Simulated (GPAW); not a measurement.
# 1T-SrClI monolayer: dipole along the normal against field, fitted and tested on a withheld row

System: 1T-SrClI monolayer, 1 I, 1 Sr and 1 Cl in the cell. Cell as run: a = 4.609, b = 4.609, c = 19.226 Å, angles 90.0, 90.0, 120.0°, 3 atoms. From the study “1T-SrClI monolayer in an electric field”.

Method: GPAW, PAW setups; layer in a repeated cell with vacuum, relaxation of atoms and in-plane cell; induced dipole against applied field (GPAW 26.7.0). Settings shared by all rows: cutoff 400 eV. The levels nearest the Fermi level on the mesh lie 4.34 eV apart, so the slab is gapped there: the smearing puts the Fermi level inside the gap, and from either face the ionisation energy is the work function plus 2.2 eV. Both are Kohn-Sham levels on the mesh, and semilocal gaps are too small, so the affinity tends to come out too large and the ionisation energy too small. The relaxation of atoms and cell ran in a fully periodic cell without the dipole layer, so the atoms of this polar layer felt a small spurious field. The layer's cell and atoms come from the relaxation; spin-orbit coupling and temperature are left out.

Computed values, one withheld:

```
field (V/Å)  dipole along the normal (e·Å)
       -0.2                              ?
       -0.1                         0.0331
      -0.05                         0.0547
          0                         0.0765
       0.05                         0.0980
        0.1                         0.1197
        0.2                         0.1630
        0.3                         0.2063
```

Q: What dipole along the normal should the row at field = -0.2 V/Å hold? Fit a suitable law to the other rows.

**Law.** In a weak field the induced dipole is proportional to the field, so the points should lie on a straight line whose intercept is the permanent dipole. In symbols, p = c0 + c1 F, with dipole along the normal in e·Å.

**Fit.** Least squares on 7 rows: the means are 0.0714286 for F and 0.107329 for the value; the sums about the means are Sxx = 0.119286 and Sxy = 0.0516507. So c1 = Sxy/Sxx = 0.433 and c0 = 0.107329 − c1 × 0.0714286 = 0.0764.

```
field (V/Å)  computed      fit  computed − fit
       -0.1    0.0331  0.03310         0.00000
      -0.05    0.0547  0.05475        -0.00005
          0    0.0765  0.07640         0.00010
       0.05    0.0980  0.09805        -0.00005
        0.1    0.1197  0.11970         0.00000
        0.2    0.1630  0.16300         0.00000
        0.3    0.2063  0.20630         0.00000
```

The slope, 0.433 e Å²/V, is the response of the cell; times 14.40 eV Å it is a polarisability volume α of 6.24 Å³. Over the cell's area of 18.4 Å², 4πα/A = 4.26 Å, which in a slab model is d (1 − 1/ε).

**Prediction.** At field = -0.2 V/Å the law predicts -0.01020 e·Å. The computed value is -0.0102 e·Å, within one unit of its last digit of the prediction. The row lies beyond the fitted rows, so this is an extrapolation. The miss is of the size of the rounding of the printed values.

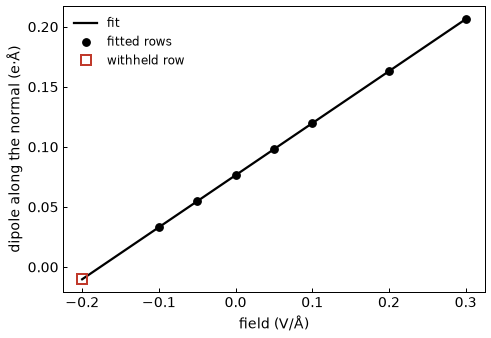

The rows, the fitted law and the withheld row.

Measured cost of this study's runs, whether or not they are used above (GPAW, whole script, PBE, SrICl, 3 atoms, k-mesh 9×9, cutoff 400 eV): 8 runs, 19 to 55 s each, on 1 thread of AMD EPYC 7R13 (Zen 3), shared host.

[Logs are printed without paths, hosts, clocks, repeated set-up lines and the standing remarks that a program may print on its own settings, such as how far it seeks lower states.]

[Hosts, paths, dates, database ids (printed as entryN), source tags and the programs' standing remarks are cut or masked in the printed files.]
